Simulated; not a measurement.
## ZnCr2P2, from a guessed structure to a relaxed one

Starting from a made-up structure for ZnCr2P2, the aim is the relaxed cell, its shortest contacts and, where a second run follows, its electronic structure.

Program: an electronic-structure code. Level of theory: DFT, PBEsol, plane-wave PAW, files of the set soft_1, scalar-relativistic, ferromagnetic start, cell and ions relaxed at zero pressure; PAW set soft_1, in the first sound run; inputs show where later runs differ. Results are calculated unless marked as measured.

### 1. The starting structure

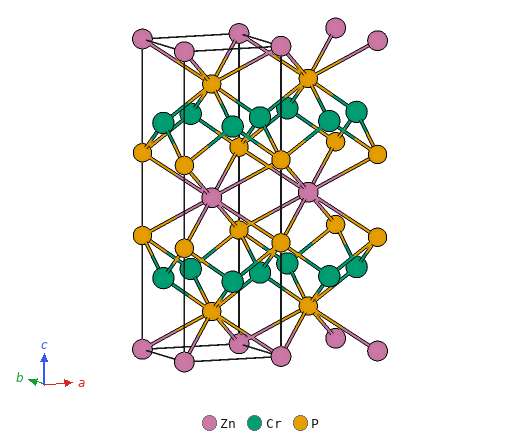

The starting structure, seen slightly off an axis (zinc pink, chromium teal, phosphorus orange). 2×1×1 cells are drawn. This picture shows the conventional cell, with its axes. Some periodic images of atoms are drawn too.

### 2. Relaxation of the guess

The guessed cell has no reason to be at equilibrium. It is relaxed with the atoms, within the space group of the guess.

Contents of input.yaml:

```yaml
crystal:
  lattice:
    - [-1.8045, 1.8045, 5.364]
    - [1.8045, -1.8045, 5.364]
    - [1.8045, 1.8045, -5.364]
  atoms:
    - { symbol: Zn, position: [0.0, 0.0, 0.0] }
    - { symbol: Cr, position: [0.25, 0.75, 0.5], spin: 3.0 }
    - { symbol: Cr, position: [0.75, 0.25, 0.5], spin: 3.0 }
    - { symbol: P, position: [0.3665, 0.3665, 0.0] }
    - { symbol: P, position: [0.6335, 0.6335, 0.0] }
magnetization:
  spin_polarized: true
kpoints:
  mp_grid: { grid: [10, 10, 10] }
scf:
  occupations: { method: fermi_dirac, width: 0.05 }
hamiltonian:
  xc: pbesol
  pseudopotentials: { kind: paw, paw: { folder: soft_1 }, xc_functional: pbe }
relax:
  f_tol: 0.015
  max_steps: 70
  cell: {}
output:
  forces: true
  stress: true
```

Run with:

```bash
dft run input.yaml --threads 4 --pin off --max-ram 8192MiB --backend cpu --events-out ev --progress --plain --runs-dir out
```

Numbers of over 12 decimals in the logs are rounded to 6 here.

Log:

```text
basis.fft_grid_basis auto: the FFT boxes are laid along the combinations [[1, 0, 1], [0, 1, 1], [0, 0, 1]] of the cell's own vectors, 3.609, 3.609 and 5.940 Å long. The dense box has 25×25×40 points. Along the cell's own vectors, as sized, it would have 40×40×40, 2.56 times as many. Of the 16 symmetry operations that the crystal satisfies within crystal.symmetry.tolerance (time reversal apart; of a slab, those that k [...]
Engine: dft, x86_64-unknown-linux-gnu
Pseudopotentials: kind: paw
Pseudopotential: Zn, paw, valence charge 12, recommended cutoff 420 eV (normal), soft_1/Zn.paw
Pseudopotential: Cr, paw, valence charge 14, recommended cutoff 420 eV (normal), soft_1/Cr.paw
Pseudopotential: P, paw, valence charge 5, recommended cutoff 420 eV (normal), soft_1/P.paw
Functional definition: PBEsol
  exchange = pbesol_x
  correlation = pbesol_c
Crystal: 5 atoms, lattice volume = 69.865 Å³
Basis set: ecut = 420 eV, 1357 PW (Γ), FFT grids on a1+a3, a2+a3, a3, exchange–correlation on 50×50×80 points (8 copies of the dense FFT grid, shifted against one another)
Bands: 34, of which v1, the nominal top of the filled ones, is band 25 counted from 1 (24 counted from 0)
Symmetry: 16 space group operations
Space group: I4/mmm (ITA 139), of the structure as read, at distance tolerance 4.1e-5 Å
Magnetic group: BNS 139.531 (UNI 1191), of the structure as read, at distance tolerance 4.1e-5 Å
k-points: 102 of 1000
Non-local potential: Zn, projectors of the file, l = 0: 2, l = 1: 2, l = 2: 3, l = 3: 1
Non-local potential: Cr, projectors of the file, l = 0: 3, l = 1: 2, l = 2: 3, l = 3: 1
Non-local potential: P, projectors of the file, l = 0: 2, l = 1: 2, l = 2: 1
PAW form: soft (Blöchl's): semilocal exchange-correlation on the pseudo side does not see the compensation charge
PAW frozen core: Zn, regenerated for the run's functional, and the local potential with it (the file was generated under x = pbe(κ = 0.804, μ = 0.219515), c = pbe(β = 0.066725))
PAW frozen core: Cr, regenerated for the run's functional, and the local potential with it (the file was generated under x = pbe(κ = 0.804, μ = 0.219515), c = pbe(β = 0.066725))
PAW frozen core: P, regenerated for the run's functional, and the local potential with it (the file was generated under x = pbe(κ = 0.804, μ = 0.219515), c = pbe(β = 0.066725))
PAW one-centre angular grid: Zn, 590 points (default); XC on 64 Gauss nodes
PAW one-centre angular grid: Cr, 590 points (default); XC on 64 Gauss nodes
PAW one-centre angular grid: P, 110 points (default); XC on 64 Gauss nodes
Initial density: superposition of atomic densities (chi_scale 0.1, normalization cell)
Starting moments: Σ|m| = 6 μB on 2 of 5 sites
Initial wavefunctions: pseudopotential atomic-orbital guess
Functional: x = pbesol(κ = 0.804, μ = 0.123457), c = pbesol(β = 0.046)
SCF iter   1: F=—  HF=-11463.296147 eV  |F-HF|=—  |Δ(HF+E_count)|=         —  Δρ=9.59e-2 (↑9.59e-2 ↓4.90e-2)  dr2=1.35e1  dr2_m=1.06e0  M=3.981 μB ∫|m|=4.276 μB  β_m=0.30  ethr=3.10e-3  ⟨swp⟩=7.4  Hψ=33121  notcnv=0  defer=1
Mixer restart at iter 1: flushing history
preconditioner: auto → Kerker (q_TF=auto, 2.580 Å⁻¹)  [metal: Δε(μ)=0.017 eV  Ē_g=8.277 eV  σ=0.050 eV  W_gap=0.08  n_scr=24 (ndim 8)  ℏωp=25.9 eV  f_vac=0.000  D(μ)=2.47/eV (n_scr^D=24)]
spin=Collinear: Kerker preconditioning applied to the charge; magnetization (m = ρ↑ − ρ↓) channel mixes plain (no charge-response kernel on spin).
SCF iter   2: F=—  HF=-11459.955251 eV  |F-HF|=—  |Δ(HF+E_count)|=    3.34e0  Δρ=4.71e-2 (↑4.71e-2 ↓3.33e-2)  dr2=5.31e0  dr2_m=3.83e-1  M=3.931 μB ∫|m|=4.274 μB  β_m=0.45  ethr=3.10e-3  ⟨swp⟩=3.0  Hψ=15669  notcnv=0  defer=362
SCF iter   3: F=—  HF=-11458.779035 eV  |F-HF|=—  |Δ(HF+E_count)|=    1.18e0  Δρ=2.15e-2 (↑1.51e-2 ↓2.15e-2)  dr2=2.07e0  dr2_m=9.83e-2  M=3.682 μB ∫|m|=4.040 μB  β_m=0.72  ethr=3.10e-3  ⟨swp⟩=2.5  Hψ=11780  notcnv=0  defer=360
SCF iter   4: F=—  HF=-11458.674512 eV  |F-HF|=—  |Δ(HF+E_count)|=   1.05e-1  Δρ=1.68e-2 (↑1.68e-2 ↓1.34e-2)  dr2=2.18e-1  dr2_m=5.24e-2  M=3.145 μB ∫|m|=3.451 μB  β_m=0.70  ethr=3.10e-3  ⟨swp⟩=3.1  Hψ=13747  notcnv=0  defer=359
SCF iter   5: F=—  HF=-11458.747314 eV  |F-HF|=—  |Δ(HF+E_count)|=         —  Δρ=2.28e-2 (↑2.28e-2 ↓1.77e-2)  dr2=4.36e-2  dr2_m=2.50e-1  M=2.489 μB ∫|m|=2.729 μB  β_m=0.70  ethr=4.35e-4  ⟨swp⟩=2.3  Hψ=13228  notcnv=0  defer=343
Mixer restart at iter 5: flushing history
SCF iter   6: F=—  HF=-11458.772032 eV  |F-HF|=—  |Δ(HF+E_count)|=   2.47e-2  Δρ=1.37e-2 (↑1.37e-2 ↓1.15e-2)  dr2=4.17e-2  dr2_m=8.57e-2  M=2.306 μB ∫|m|=2.510 μB  β_m=0.85  ethr=8.73e-5  ⟨swp⟩=2.7  Hψ=13554  notcnv=0  defer=331
SCF iter   7: F=—  HF=-11458.782853 eV  |F-HF|=—  |Δ(HF+E_count)|=   1.08e-2  Δρ=8.51e-3 (↑8.51e-3 ↓7.78e-3)  dr2=2.69e-2  dr2_m=2.82e-2  M=2.142 μB ∫|m|=2.320 μB  β_m=0.92  ethr=8.34e-5  ⟨swp⟩=2.6  Hψ=12879  notcnv=0  defer=308
SCF iter   8: F=—  HF=-11458.761681 eV  |F-HF|=—  |Δ(HF+E_count)|=   2.12e-2  Δρ=2.31e-3 (↑2.31e-3 ↓1.85e-3)  dr2=3.45e-4  dr2_m=2.65e-3  M=1.930 μB ∫|m|=2.078 μB  β_m=0.94  ethr=5.38e-5  ⟨swp⟩=2.0  Hψ=12082  notcnv=0  defer=308
SCF iter   9: F=—  HF=-11458.761796 eV  |F-HF|=—  |Δ(HF+E_count)|=   1.15e-4  Δρ=1.42e-3 (↑1.42e-3 ↓1.04e-3)  dr2=5.37e-3  dr2_m=5.84e-5  M=1.884 μB ∫|m|=2.023 μB  β_m=0.94  ethr=6.90e-7  ⟨swp⟩=2.5  Hψ=14778  notcnv=0  defer=304
SCF iter  10: F=—  HF=-11458.762137 eV  |F-HF|=—  |Δ(HF+E_count)|=   3.42e-4  Δρ=6.39e-4 (↑3.85e-4 ↓6.39e-4)  dr2=1.31e-3  dr2_m=2.77e-5  M=1.879 μB ∫|m|=2.018 μB  β_m=0.97  ethr=6.90e-7  ⟨swp⟩=2.0  Hψ=13366  notcnv=0  defer=301
SCF iter  11: F=—  HF=-11458.762080 eV  |F-HF|=—  |Δ(HF+E_count)|=   5.72e-5  Δρ=4.90e-4 (↑4.90e-4 ↓3.95e-4)  dr2=1.46e-5  dr2_m=1.22e-4  M=1.866 μB ∫|m|=2.003 μB  β_m=0.98  ethr=6.90e-7  ⟨swp⟩=2.0  Hψ=10282  notcnv=0  defer=301
SCF iter  12: F=—  HF=-11458.762073 eV  |F-HF|=—  |Δ(HF+E_count)|=   7.02e-6  Δρ=3.45e-5 (↑3.45e-5 ↓3.45e-5)  dr2=2.33e-6  dr2_m=3.74e-7  M=1.843 μB ∫|m|=1.978 μB  β_m=0.99  ethr=2.93e-8  ⟨swp⟩=2.4  Hψ=11897  notcnv=0  defer=301
SCF iter  13: F=—  HF=-11458.762079 eV  |F-HF|=—  |Δ(HF+E_count)|=   5.85e-6  Δρ=2.69e-5 (↑2.69e-5 ↓2.04e-5)  dr2=2.08e-7  dr2_m=3.10e-7  M=1.846 μB ∫|m|=1.981 μB  β_m=1.00  ethr=4.67e-9  ⟨swp⟩=2.3  Hψ=11194  notcnv=0  defer=301
SCF iter  14: F=—  HF=-11458.762079 eV  |F-HF|=—  |Δ(HF+E_count)|=   2.10e-9  Δρ=6.55e-6 (↑6.55e-6 ↓6.19e-6)  dr2=2.33e-8  dr2_m=2.08e-8  M=1.845 μB ∫|m|=1.980 μB  β_m=1.00  ethr=4.15e-10  ⟨swp⟩=2.2  Hψ=9985  notcnv=0  defer=301
[...]
relax step   6: F+E_penalty+E_count = -11460.54251582 eV  Δ(F+E_penalty+E_count) = -2.336e-4 eV  max|allowed force component| = 8.515e-3 eV/Å  Δτ_max = 0.0032 Å  P = +0.052 GPa  Ω = 66.906 Å³  energy of the carried Pulay correction = +1.385e-3 eV  (9 SCF iters, dr2 threshold 4.58e-7 eV, accepted)
[...]
relax step   7: F+E_penalty+E_count = -11460.54251188 eV  Δ(F+E_penalty+E_count) = +3.948e-6 eV  max|allowed force component| = 3.598e-4 eV/Å  Δτ_max = 0.0003 Å  P = -0.002 GPa  Ω = 66.927 Å³  energy of the carried Pulay correction = +1.375e-3 eV  (10 SCF iters, dr2 threshold 8.16e-9 eV, accepted)
[...]
relax step   8: F+E_penalty+E_count = -11460.54553605 eV  Δ(F+E_penalty+E_count) = -3.024e-3 eV  max|allowed force component| = 7.505e-4 eV/Å  Δτ_max = 0.0000 Å  P = +0.127 GPa  Ω = 66.927 Å³  stress off target by 2.07e-1 GPa  SCF on the basis re-selected at this cell (its energy is not comparable with the rows above)  (13 SCF iters)
[...]
relax step   9: F+E_penalty+E_count = -11460.54562121 eV  Δ(F+E_penalty+E_count) = -8.516e-5 eV  max|allowed force component| = 3.045e-4 eV/Å  Δτ_max = 0.0013 Å  P = +0.015 GPa  Ω = 67.006 Å³  energy of the carried Pulay correction = -3.329e-5 eV  (11 SCF iters, dr2 threshold 1.07e-7 eV, accepted)
iter 1 solved again at ethr=1.52e-7 eV; its pass at ethr=3.10e-3 eV (dr2=7.61e-5 eV) is discarded
SCF iter   1: F=—  HF=-11460.545655 eV  |F-HF|=—  |Δ(HF+E_count)|=         —  Δρ=2.81e-6 (↑2.03e-6 ↓2.81e-6)  dr2=4.46e-9  dr2_m=8.88e-10  M=1.127 μB ∫|m|=1.352 μB  β_m=0.65  ethr=1.52e-7  ⟨swp⟩=3.5  Hψ=50279  notcnv=0
eigensolver tolerance schedule: the retry pair's looser diagonalisation over-reported the residual by 17062.77 of it (diagonalisation noise at 5.18 of the residual, at the tolerance the schedule requests for it); recorded, not acted on — ethr = c·dr2/N_el stays at c = 1.0e-1
preconditioner: auto → Kerker (q_TF=auto, 2.312 Å⁻¹)  [metal: Δε(μ)=0.004 eV  Ē_g=8.144 eV  σ=0.050 eV  W_gap=0.02  n_scr=14 (ndim 8)  ℏωp=26.5 eV  f_vac=0.000  D(μ)=4.49/eV (n_scr^D=36)]
spin=Collinear: Kerker preconditioning applied to the charge; magnetization (m = ρ↑ − ρ↓) channel mixes plain (no charge-response kernel on spin).
SCF iter   2: F=—  HF=-11460.545656 eV  |F-HF|=—  |Δ(HF+E_count)|=   1.21e-6  Δρ=3.06e-6 (↑3.06e-6 ↓2.74e-6)  dr2=8.23e-9  dr2_m=1.20e-9  M=1.127 μB ∫|m|=1.352 μB  β_m=0.54  ethr=8.93e-12  ⟨swp⟩=3.4  Hψ=15913  notcnv=0
SCF iter   3: F=—  HF=-11460.545656 eV  |F-HF|=—  |Δ(HF+E_count)|=  3.17e-10  Δρ=1.37e-6 (↑1.37e-6 ↓1.12e-6)  dr2=2.22e-10  dr2_m=8.30e-10  M=1.127 μB ∫|m|=1.352 μB  β_m=0.61  ethr=8.93e-12  ⟨swp⟩=2.0  Hψ=9948  notcnv=0
SCF iter   4: F=—  HF=-11460.545656 eV  |F-HF|=—  |Δ(HF+E_count)|=  3.93e-10  Δρ=9.60e-7 (↑9.60e-7 ↓8.94e-7)  dr2=1.63e-10  dr2_m=5.02e-10  M=1.127 μB ∫|m|=1.352 μB  β_m=0.81  ethr=1.00e-12  ⟨swp⟩=2.0  Hψ=11084  notcnv=0
SCF iter   5: F=—  HF=-11460.545656 eV  |F-HF|=—  |Δ(HF+E_count)|=  2.80e-10  Δρ=1.26e-6 (↑1.26e-6 ↓5.81e-7)  dr2=3.47e-10  dr2_m=4.87e-10  M=1.127 μB ∫|m|=1.352 μB  β_m=0.90  ethr=1.00e-12  ⟨swp⟩=2.1  Hψ=10563  notcnv=0
SCF iter   6: F=—  HF=-11460.545656 eV  |F-HF|=—  |Δ(HF+E_count)|=  2.60e-10  Δρ=5.03e-7 (↑5.03e-7 ↓4.08e-7)  dr2=5.16e-10  dr2_m=2.55e-12  M=1.126 μB ∫|m|=1.352 μB  β_m=0.81  ethr=1.00e-12  ⟨swp⟩=2.5  Hψ=12475  notcnv=0
SCF iter   7: F=—  HF=-11460.545656 eV  |F-HF|=—  |Δ(HF+E_count)|=  1.35e-10  Δρ=2.32e-7 (↑2.32e-7 ↓1.60e-7)  dr2=1.33e-10  dr2_m=1.29e-12  M=1.126 μB ∫|m|=1.352 μB  β_m=0.91  ethr=1.00e-12  ⟨swp⟩=2.1  Hψ=8906  notcnv=0
SCF iter   8: F=—  HF=-11460.545656 eV  |F-HF|=—  |Δ(HF+E_count)|=  7.82e-11  Δρ=6.43e-8 (↑3.89e-8 ↓6.43e-8)  dr2=1.36e-11  dr2_m=2.31e-13  M=1.126 μB ∫|m|=1.352 μB  β_m=0.95  ethr=1.00e-12  ⟨swp⟩=2.0  Hψ=7981  notcnv=0
SCF iter   9: F=-11460.545656 eV  HF=-11460.545656 eV  |F-HF|=3.09e-11  |Δ(HF+E_count)|=  3.64e-12  Δρ=1.15e-7 (↑1.15e-7 ↓7.54e-8)  dr2=3.18e-11  dr2_m=2.62e-13  M=1.126 μB ∫|m|=1.352 μB  ethr=1.00e-12  ⟨swp⟩=3.0  Hψ=20656  notcnv=0
SCF 10 converged in 9 iterations: F = -11460.545656 eV  dr2 = 3.18e-11
relax step  10: F+E_penalty+E_count = -11460.54565595 eV  Δ(F+E_penalty+E_count) = -3.474e-5 eV  max|allowed force component| = 2.831e-4 eV/Å  Δτ_max = 0.0000 Å  P = +0.015 GPa  Ω = 67.006 Å³  stress off target by 3.34e-2 GPa  SCF on the basis re-selected at this cell (its energy is not comparable with the rows above)  (9 SCF iters)
basis re-selected at this cell: Δ(F+E_penalty+E_count) = -3.474e-5 eV, ΔP = -0.000 GPa vs the last step (what re-selecting the basis moved, of the pressure what is left beyond the Pulay correction that the steps carried, after the strain that the cell walked since its last selection, with what the two solves' SCF thresholds leave and, on support functions, any second-order correction that the steps lacked; it is no m [...]
an SCF from antiferromagnetic starting moments (0.00, -3.00, 3.00, 0.00, 0.00 Bohr magnetons, atom by atom) was not made, so that it is not known whether that order lies lower: the deck asks for what bars it, or types moments that do (magnetization.spin_polarized, in the input reference, names some of the keys), or the run goes by scf.lower_state_search: light, the default, which as a rule tries one only behind a clo [...]
SCF converged after 9 iterations
Magnetization: 1.1265 μB (25.5632 up, 24.4368 down)
Absolute magnetization: 1.3532 μB (∫|ρ↑−ρ↓|, with the PAW one-centre terms)
Spin contamination: 0.0153 ħ² per cell (⟨S²⟩ above its minimum at these occupations)
Per-site moments (μB) at R_I (Å): [(-0.020917, 1.214024), (0.536535, 0.927519), (0.536535, 0.927519), (-0.025046, 0.894113), (-0.025046, 0.894113)]
Free energy (F): -11460.545656 eV
Harris-Foulkes:  -11460.545656 eV  (|F-HF|=3.09e-11)
Internal energy: -11460.508918 eV  (E = F + TS)
E sigma→0 (E₀):  -11460.527287 eV
Entropy (-TS):   -0.036738 eV (-7.348 meV/atom)
Fermi energy:    13.719344 eV
--- Per-component energies (eV) ---
  E_band       = -288.839146
  E_kinetic    = 905.428757
  E_local      = -5042.790267  (includes V_loc(G=0)·N_el)
  E_nonlocal   = 974.167105
  E_hartree    = 2162.769022
  E_xc         = -457.394957
  E_vxc        = -474.387018  (∫ρ·V_xc dr)
  E_paw        = -5329.925803  (= ΣΔE_a)
  E_vpaw       = -976.797556  (= ΣTr[D̂ρ^β])
  E_aug_tail   = 0.001381  (compensation charges beyond the density's cutoff)
  E_ewald      = -4673.973703
  E_core_change = 1.209548  (= ΣΔE_core)
  E_smearing   = -0.036738  (= −TS)
  E_closure    = -0.000000  (closes the sum)
  Σ components = -11460.545656   (vs F -11460.545656, Δ=0.00e0)
--- Forces (eV/Å), atoms counted from 1 ---
  atom   1  Zn    -0.00000000     0.00000000     0.00000000
  atom   2  Cr    -0.00000000     0.00000000    -0.00000000
  atom   3  Cr     0.00000000     0.00000000     0.00000000
  atom   4  P     -0.00000000     0.00000000     0.00028306
  atom   5  P      0.00000000     0.00000000    -0.00028306
  max |Σ_I F_I| component: 9.37e-30 eV/Å
--- Stress (GPa, compression-positive) ---
        0.033414       0.000000      -0.000000
        0.000000       0.033414       0.000000
       -0.000000       0.000000      -0.023082
  P = ⅓ Tr σ = 0.0146 GPa (0.146 kbar)
--- Relaxed structure (8 steps of the walk, 8 accepted, 2 SCFs on fresh bases) ---
  F+E_penalty+E_count = -11460.54565595 eV   max|allowed force component| = 2.831e-4 eV/Å   (the final SCF, on the basis selected at the relaxed cell)
  cell:  # Å, volume = 67.0056 Å³
    - [-1.948771, 1.948771, 4.410923]
    - [1.948771, -1.948771, 4.410923]
    - [1.948771, 1.948771, -4.410923]
  atoms:
    - { symbol: Zn, position: [0, 0, 0] }
    - { symbol: Cr, position: [0.25, 0.75, 0.500000] }
    - { symbol: Cr, position: [0.75, 0.25, 0.500000] }
    - { symbol: P, position: [0.377149, 0.377149, 0] }
    - { symbol: P, position: [0.622851, 0.622851, 0] }
```

Elapsed: 49 s, on 4 threads of Intel Xeon 6975P-C (Granite Rapids), shared host; peak memory 0.7 GiB.

The steps of the relaxation:

| step | energy less that of the first step (eV) | largest force component (eV/Å) | pressure (GPa) | volume (Å³) |
| --- | --- | --- | --- | --- |
| 1 | 0.0000 | 2.7188 | 9.92 | 69.87 |
| 2 | -0.8184 | 1.7408 | 3.16 | 68.86 |
| 3 | -1.4200 | 0.2161 | -0.47 | 67.44 |
| 4 | -1.6062 | 1.9982 | 0.27 | 66.32 |
| 5 | -1.7802 | 0.0856 | -0.11 | 66.95 |
| 6 | -1.7804 | 0.0085 | 0.05 | 66.91 |
| 7 | -1.7804 | 0.0004 | 0.00 | 66.93 |
| 8* | -1.7835 | 0.0008 | 0.13 | 66.93 |
| 9 | -1.7835 | 0.0003 | 0.01 | 67.01 |
| 10* | -1.7836 | 0.0003 | 0.01 | 67.01 |

Relaxation steps marked * repeat the geometry before them on a plane-wave basis chosen anew for their cell, so energy and pressure can jump there.

The run keeps the 16 symmetry operations that it works with, so distortions that break them were not tested.

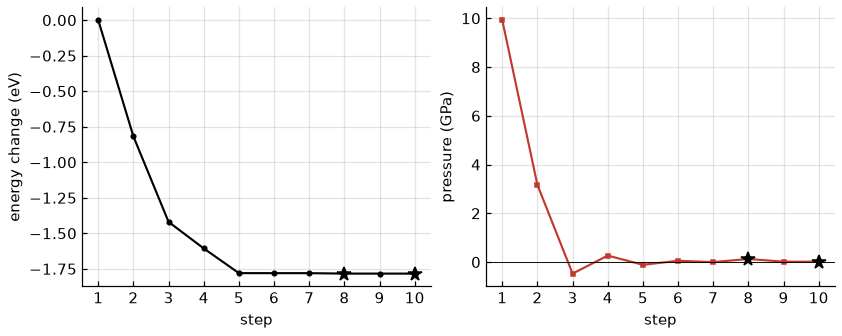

Energy and pressure along the relaxation. Stars mark steps on a basis chosen anew.

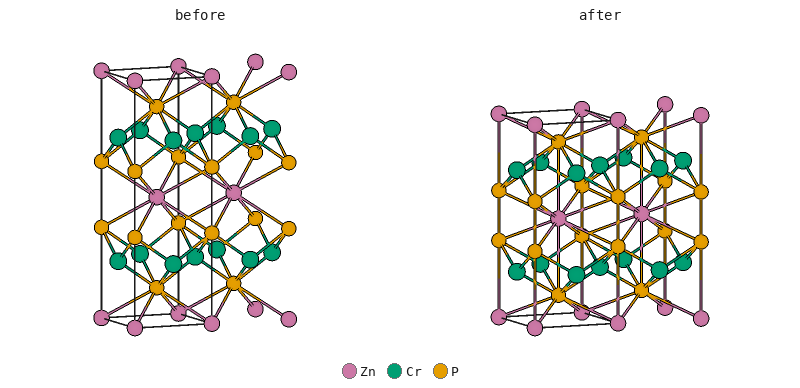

Before and after, at one scale.

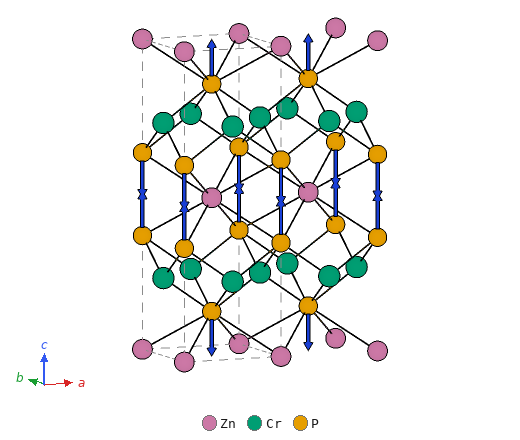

Displacements in the relaxation, exaggerated, measured against the changing cell; the longest in the cell stands for 0.09 Å. 2×1×1 conventional cells are drawn. Some periodic images of atoms are drawn too.

| cell as run | before | after | change |
| --- | --- | --- | --- |
| a (Å) | 5.940 | 5.201 | -12.4 % |
| b (Å) | 5.940 | 5.201 | -12.4 % |
| c (Å) | 5.940 | 5.201 | -12.4 % |
| α (°) | 144.63 | 135.99 | -6.0 % |
| β (°) | 144.63 | 135.99 | -6.0 % |
| γ (°) | 50.89 | 63.99 | +25.8 % |
| volume (Å³/atom) | 13.97 | 13.40 | -4.1 % |

The atoms that moved most (Å, as changes of fractional coordinates times the final cell):

| atom | dx | dy | dz | length |
| --- | --- | --- | --- | --- |
| P5 | 0.000 | 0.000 | -0.094 | 0.094 |
| P4 | 0.000 | 0.000 | 0.094 | 0.094 |

This step gave:

- free energy: -11460.5457 eV
- energy at zero smearing: -11460.5273 eV
- smearing term TS: 0.03674 eV
- Fermi energy: 13.72 eV
- magnetization: 1.126 μB
- absolute magnetization: 1.353 μB
- site moments: -0.02092, 0.5365, 0.5365, -0.02505, -0.02505 μB
- electrons: 50
- symmetry operations: 16
- pressure: 0.01458 GPa

Site moment by atom:

| atom | site moment (μB) |
| --- | --- |
| Zn1 | -0.021 |
| Cr2 | 0.537 |
| Cr3 | 0.537 |
| P4 | -0.025 |
| P5 | -0.025 |

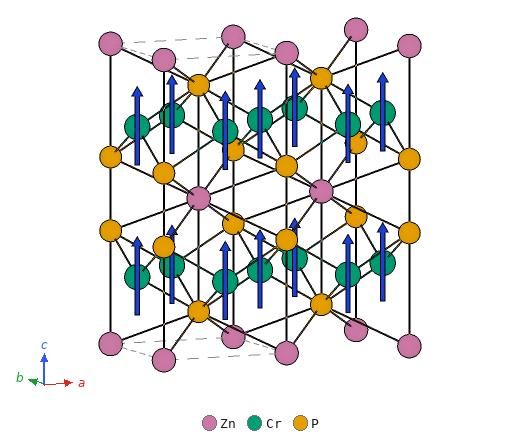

Site moment as arrows, the longest 0.537 μB. Up and down stand for the sign. Arrows give size and sign along the axis of quantisation, drawn up and down the page. 2×1×1 conventional cells are drawn. Some periodic images of atoms are drawn too.

The shortest distance of each pair, which need not be the same contact before and after:

| pair | guess (Å) | relaxed (Å) |
| --- | --- | --- |
| P–P | 2.864 | 2.168 |
| Cr–P | 2.195 | 2.249 |
| Cr–Cr | 2.552 | 2.756 |
| Cr–Zn | 3.233 | 2.943 |
| P–Zn | 2.926 | 2.961 |

The relaxation ends with a largest force component of 2.8e-4 eV/Å and a pressure of 0.01 GPa.

(Continued in part 2 of 2.)

[Logs are printed without paths, hosts, clocks, repeated set-up lines and the standing remarks that a program may print on its own settings, such as how far it seeks lower states.]

[Hosts, paths, dates, database ids (printed as entryN), source tags and the programs' standing remarks are cut or masked in the printed files.]
